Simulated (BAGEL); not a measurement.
# A workflow on GeSiH3ClO (SMILES [SiH3][O][Ge][Cl])

We compute a series of 15 runs (B3LYP/def2-SVP, RI-MP2/def2-SVP) of ClGeH3OSi. 

The calculation is run with BAGEL 1.2.2.

2 further runs of the same task are left out: 2 set aside as unsound or not needed.

**1. The structure to begin with**

The species is GeSiH3ClO (7 atoms), meant as a singlet with charge 0. As SMILES, `[SiH3][O][Ge][Cl]`. One bond was lengthened or shortened from a relaxed shape.

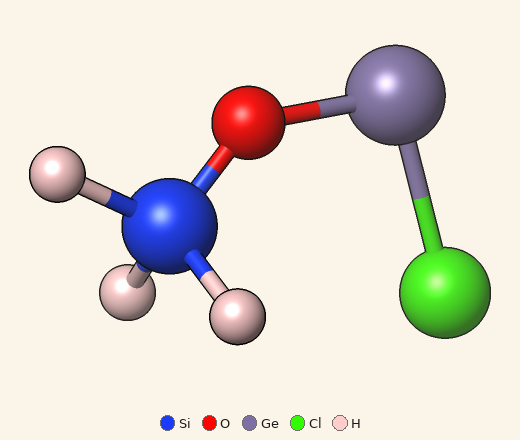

Viewed from a chosen angle; silicon blue, oxygen red, germanium purple, chlorine green, hydrogen pink.

**2. The energy at B3LYP/def2-SVP (density fitting with svp-jkfit) (run 1)**

dft.json reads:

```json
{ "bagel" : [

{
  "title" : "molecule",
  "basis" : "svp",
  "df_basis" : "svp-jkfit",
  "angstrom" : false,
  "geometry" : [
    { "atom" : "Si", "xyz" : [  0.41935101,  0.79495487, -1.10387029 ] },
    { "atom" : "O", "xyz" : [  0.82108600, -1.81319222, -0.78196867 ] },
    { "atom" : "Ge", "xyz" : [  0.14475302, -4.18744412,  1.46812823 ] },
    { "atom" : "Cl", "xyz" : [ -1.87423037, -1.88046647,  4.30404022 ] },
    { "atom" : "H", "xyz" : [  1.57491854,  1.51531847, -3.55503404 ] },
    { "atom" : "H", "xyz" : [ -2.32698796,  1.36357346, -1.15886132 ] },
    { "atom" : "H", "xyz" : [  1.64068101,  2.23794974,  0.96840338 ] }
  ]
},
{ "title" : "ks", "xc_func" : "b3lyp" },
{ "title" : "print", "file" : "orbitals.molden", "orbitals" : true }

]}
```

On the command line:

```sh
$ BAGEL_NUM_THREADS=1 BAGEL dft.json > dft.out
```

Output:

```text
* using 1 threads per process

  ===============================================================
  ===============================================================

  *** Geometry ***

  { "atom" : "Si", "xyz" : [      0.419351,      0.794955,     -1.103870 ] },
  { "atom" : "O", "xyz" : [      0.821086,     -1.813192,     -0.781969 ] },
  { "atom" : "Ge", "xyz" : [      0.144753,     -4.187444,      1.468128 ] },
  { "atom" : "Cl", "xyz" : [     -1.874230,     -1.880466,      4.304040 ] },
  { "atom" : "H", "xyz" : [      1.574919,      1.515318,     -3.555034 ] },
  { "atom" : "H", "xyz" : [     -2.326988,      1.363573,     -1.158861 ] },
  { "atom" : "H", "xyz" : [      1.640681,      2.237950,      0.968403 ] },

  Number of auxiliary basis functions:      653

  Since a DF basis is specified, we compute 2- and 3-index integrals:
    o Being stored without compression. Storage requirement is 0.049 GB

  Number of basis functions:       97
  Number of electrons      :       74

    * METHOD: MOLECULE                             1.02

  *** Kohn-Sham DFT ***

    * Removing 12677 points whose weight is below 1.00e-10
    * Grid points: 91665

  === Nuclear Repulsion ===
   431.3379786866

       - DIIS with orbital gradients will be used.

  === KS iteration (b3lyp / svp) ===
      0      -2822.49080505          0.12785712           1.02
      1      -2566.78409134          0.18512314           0.99
      2      -2683.93011694          0.13791903           0.99
      3      -2887.33899079          0.10929409           1.00
      4      -2801.18324636          0.23150791           0.96
      5      -2799.44686868          0.21476359           0.96
      6      -2798.30995930          0.20523569           0.97
      7      -2783.46155283          0.20037585           1.00
      8      -2848.30952944          0.15178216           0.98
      9      -2890.63799245          0.11463521           0.95
     10      -2902.82257238          0.02611249           0.97
     11      -2902.13125832          0.03847754           0.95
     12      -2903.24003438          0.00526715           0.95
     13      -2903.27461808          0.00269465           0.93
     14      -2903.28247251          0.00066670           0.93
     15      -2903.28290327          0.00023000           0.97
     16      -2903.28293271          0.00006031           0.97
     17      -2903.28293478          0.00002096           0.98
     18      -2903.28293505          0.00000365           0.99
     19      -2903.28293505          0.00000152           1.15
     20      -2903.28293505          0.00000078           1.01
     21      -2903.28293506          0.00000011           1.04
     22      -2903.28293506          0.00000002           1.02
     23      -2903.28293506          0.00000001           1.01
    * SCF iteration converged.

    * Permanent dipole moment:
           (   -0.198978,     0.897717,     0.002557) a.u.

    * METHOD: KS                                  24.85

    * METHOD: PRINT                                0.03

  ===============================================================
```

Run time: 26 s. Hardware: 1 thread of Intel Xeon Platinum 8259CL at 2.50GHz (Skylake/Cascade Lake), shared host; peak memory 0.5 GiB.

**3. Bond 2-1 at 1.655 A: a single-point energy at RI-MP2/def2-SVP (density fitting with svp-jkfit) (run 2)**

mp2.json reads:

```json
{ "bagel": [

{
  "title": "molecule",
  "basis": "svp",
  "df_basis": "svp-jkfit",
  "angstrom": "false",
  "geometry": [
    { "atom": "Si", "xyz": [  0.34847306,  1.25510696, -1.16066412 ] },
    { "atom": "O", "xyz": [  0.82108600, -1.81319222, -0.78196867 ] },
    { "atom": "Ge", "xyz": [  0.14475302, -4.18744412,  1.46812823 ] },
    { "atom": "Cl", "xyz": [ -1.87423037, -1.88046647,  4.30404022 ] },
    { "atom": "H", "xyz": [  1.50404058,  1.97547056, -3.61182787 ] },
    { "atom": "H", "xyz": [ -2.39786592,  1.82372555, -1.21565515 ] },
    { "atom": "H", "xyz": [  1.56980305,  2.69810183,  0.91160955 ] }
  ]
},
{
  "title": "hf"
},
{
  "title": "mp2",
  "ncore": 20
}

]}
```

On the command line:

```sh
$ BAGEL_NUM_THREADS=1 BAGEL mp2.json > mp2.out
```

Output:

```text
* using 1 threads per process

  ===============================================================
  ===============================================================

  *** Geometry ***

  { "atom" : "Si", "xyz" : [      0.348473,      1.255107,     -1.160664 ] },
  { "atom" : "O", "xyz" : [      0.821086,     -1.813192,     -0.781969 ] },
  { "atom" : "Ge", "xyz" : [      0.144753,     -4.187444,      1.468128 ] },
  { "atom" : "Cl", "xyz" : [     -1.874230,     -1.880466,      4.304040 ] },
  { "atom" : "H", "xyz" : [      1.504041,      1.975471,     -3.611828 ] },
  { "atom" : "H", "xyz" : [     -2.397866,      1.823726,     -1.215655 ] },
  { "atom" : "H", "xyz" : [      1.569803,      2.698102,      0.911610 ] },

  Number of auxiliary basis functions:      653

  Since a DF basis is specified, we compute 2- and 3-index integrals:
    o Being stored without compression. Storage requirement is 0.049 GB

  Number of basis functions:       97
  Number of electrons      :       74

    * METHOD: MOLECULE                             0.84

  *** RHF ***

  === Nuclear Repulsion ===
   416.5526255225

      * DIIS with orbital gradients will be used.

  === RHF iteration (svp) ===
      0      -2899.76553683          0.01503832           0.31
      1      -2899.85329024          0.01281369           0.29
      2      -2899.95563303          0.00105862           0.29
      3      -2899.95736691          0.00035432           0.29
      4      -2899.95757575          0.00008295           0.29
      5      -2899.95759554          0.00002760           0.29
      6      -2899.95759723          0.00001141           0.29
      7      -2899.95759741          0.00000297           0.29
      8      -2899.95759743          0.00000110           0.29
      9      -2899.95759743          0.00000038           0.29
     10      -2899.95759743          0.00000011           0.30
     11      -2899.95759743          0.00000004           0.30
     12      -2899.95759743          0.00000001           0.29
     13      -2899.95759743          0.00000001           0.24
    * SCF iteration converged.

    * Permanent dipole moment:
           (   -0.239697,     0.435633,     0.269366) a.u.

    * METHOD: HF                                   4.71

  *** RHF ***

  === Nuclear Repulsion ===
   416.5526255225

      * DIIS with orbital gradients will be used.

  === RHF iteration (svp) ===
      0      -2899.95759743          0.00000000           0.23
    * SCF iteration converged.

    * Permanent dipole moment:
           (   -0.239697,     0.435633,     0.269366) a.u.

  === DF-MP2 calculation ===

    * freezing 20 orbitals
    * 3-index integral transformation done
    * assembly done

      MP2 correlation energy:   -0.6209313803      0.09

      MP2 total energy:       -2900.5785288109

    * METHOD: MP2                                  0.57

  ===============================================================
```

Wall time 6.6 s (1 thread of Intel Xeon Platinum 8259CL at 2.50GHz (Skylake/Cascade Lake), shared host); peak memory 0.21 GiB.

Runs 3 to 9 aren't shown in full; the table further down has their settings and results.

**4. Bond 2-1 at 3.145 A: the energy at RI-MP2/def2-SVP (density fitting with svp-jkfit) (run 10)**

input.json reads:

```json
{ "bagel": [

{
  "title": "molecule",
  "basis": "svp",
  "df_basis": "svp-jkfit",
  "geometry": [
    { "atom": "Si", "xyz": [ -0.07687784,  4.01657697, -1.50148945 ] },
    { "atom": "O", "xyz": [  0.82108600, -1.81319222, -0.78196867 ] },
    { "atom": "Ge", "xyz": [  0.14475302, -4.18744412,  1.46812823 ] },
    { "atom": "Cl", "xyz": [ -1.87423037, -1.88046647,  4.30404022 ] },
    { "atom": "H", "xyz": [  1.07868969,  4.73694057, -3.95265321 ] },
    { "atom": "H", "xyz": [ -2.82321682,  4.58519556, -1.55648048 ] },
    { "atom": "H", "xyz": [  1.14445216,  5.45957184,  0.57078422 ] }
  ]
},
{ "title": "hf" },
{ "title": "mp2", "ncore": 20 }

]}
```

On the command line:

```sh
$ BAGEL_NUM_THREADS=1 BAGEL input.json > input.out
```

Output:

```text
* using 1 threads per process

  ===============================================================
  ===============================================================

  *** Geometry ***

  { "atom" : "Si", "xyz" : [     -0.076878,      4.016577,     -1.501489 ] },
  { "atom" : "O", "xyz" : [      0.821086,     -1.813192,     -0.781969 ] },
  { "atom" : "Ge", "xyz" : [      0.144753,     -4.187444,      1.468128 ] },
  { "atom" : "Cl", "xyz" : [     -1.874230,     -1.880466,      4.304040 ] },
  { "atom" : "H", "xyz" : [      1.078690,      4.736941,     -3.952653 ] },
  { "atom" : "H", "xyz" : [     -2.823217,      4.585196,     -1.556480 ] },
  { "atom" : "H", "xyz" : [      1.144452,      5.459572,      0.570784 ] },

  Number of auxiliary basis functions:      653

  Since a DF basis is specified, we compute 2- and 3-index integrals:
    o Being stored without compression. Storage requirement is 0.049 GB

  Number of basis functions:       97
  Number of electrons      :       74

    * METHOD: MOLECULE                             1.10

  *** RHF ***

  === Nuclear Repulsion ===
   362.7449212935

      * DIIS with orbital gradients will be used.

  === RHF iteration (svp) ===
      0      -2899.37898311          0.01896122           0.39
      1      -2898.49077941          0.03764246           0.34
      2      -2899.72867674          0.00290227           0.33
      3      -2899.73981284          0.00092524           0.33
      4      -2899.74119476          0.00034849           0.35
      5      -2899.74156946          0.00020994           0.31
      6      -2899.74172811          0.00011832           0.31
      7      -2899.74180230          0.00003787           0.31
      8      -2899.74180822          0.00001360           0.31
      9      -2899.74180864          0.00000915           0.31
     10      -2899.74180904          0.00000512           0.31
     11      -2899.74180914          0.00000157           0.31
     12      -2899.74180916          0.00000057           0.34
     13      -2899.74180916          0.00000028           0.32
     14      -2899.74180916          0.00000015           0.31
     15      -2899.74180916          0.00000009           0.32
     16      -2899.74180916          0.00000005           0.32
     17      -2899.74180916          0.00000003           0.33
     18      -2899.74180916          0.00000001           0.31
     19      -2899.74180916          0.00000001           0.32
    * SCF iteration converged.

    * Permanent dipole moment:
           (   -0.059936,    -2.577526,     1.175251) a.u.

    * METHOD: HF                                   7.25

  *** RHF ***

  === Nuclear Repulsion ===
   362.7449212935

      * DIIS with orbital gradients will be used.

  === RHF iteration (svp) ===
      0      -2899.74180916          0.00000001           0.31
    * SCF iteration converged.

    * Permanent dipole moment:
           (   -0.059936,    -2.577527,     1.175252) a.u.

  === DF-MP2 calculation ===

    * freezing 20 orbitals
    * 3-index integral transformation done
    * assembly done

      MP2 correlation energy:   -0.6552174072      0.14

      MP2 total energy:       -2900.3970265643

    * METHOD: MP2                                  0.79

  ===============================================================
```

Run time: 9.6 s. Hardware: 1 thread of Intel Xeon Platinum 8259CL at 2.50GHz (Skylake/Cascade Lake), shared host; peak memory 0.21 GiB.

Runs 11 to 14 aren't shown in full; the table further down has their settings and results.

(Continued in part 2 of 2.)
